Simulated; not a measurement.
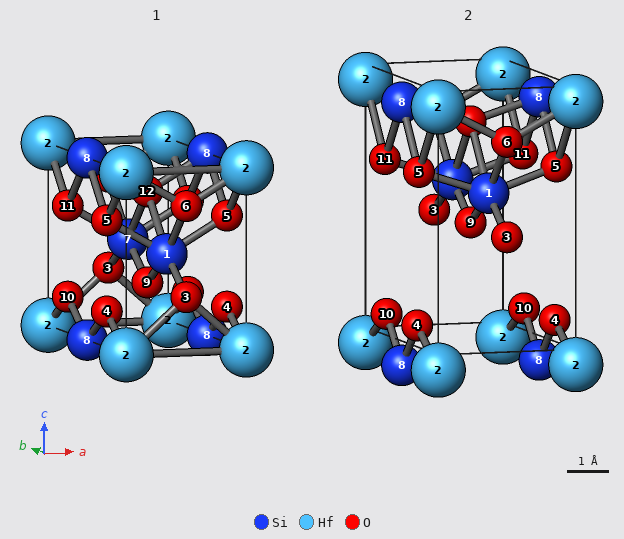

Two geometries of a crystal of HfSi3O8 (built on the tetragonal host type), drawn at one scale. One is the start of a relaxation, the other its converged end. A ball-and-stick model of the cell of the calculation, seen slightly off an axis.

Level of theory: DFT, PBE, plane waves, PAW. Settings: plane-wave cutoff 420 eV; k-point mesh 8 × 4 × 6; occupations fermi dirac; smearing width 0.02 eV; no spin polarisation; cell and atoms relaxed; force threshold 0.005 eV/Å.

Q: Which one is relaxed?

A: Structure 2 is the relaxed one. The largest move relative to the cell is that of O9, 0.89 Å along +c. Largest moves by element: O 0.89 Å, Si 0.60 Å, Hf 0.38 Å. The volume changes by +54.1 %, with a 3.092 → 3.538 Å (+14.4 %), b 6.184 → 5.766 Å (−6.8 %), c 4.495 → 6.491 Å (+44.4 %). Some distances before and after: Si8–O9 2.060 → 3.885 Å, Si1–O4 2.060 → 3.681 Å, Hf2–O3 2.060 → 3.665 Å, Hf2–Hf2 3.092 → 3.538 Å. Near contacts open: Hf2–O3 (2.06 → 3.66 Å). Among the angles between lasting bonds that change: O4–Si8–O10 120.3° → 94.1°, O12–Si8–O12 120.3° → 146.2°, Si8–O12–Si8 120.3° → 146.2°. The space group stays Pmm2 (No. 25). The energy falls by 986 meV per atom in 43 accepted moves (52 points after the start). Largest force component: 9.1 eV/Å at the start, 0.0016 eV/Å at the end. The pressure goes from 98.08 to 0.01 GPa. The line search rejected the trial steps at points 8, 12 of the run, counted from 0. At 7 points the geometry stayed and the basis and grid were re-selected for the new cell (energy shift of 70.5 meV per atom at most each time). The run took 4.4 min on 1 × NVIDIA H100 80GB HBM3 with 2 threads of AMD EPYC 7R13 Processor (Zen 3), with other jobs on the host, peak memory 1.1 GiB.
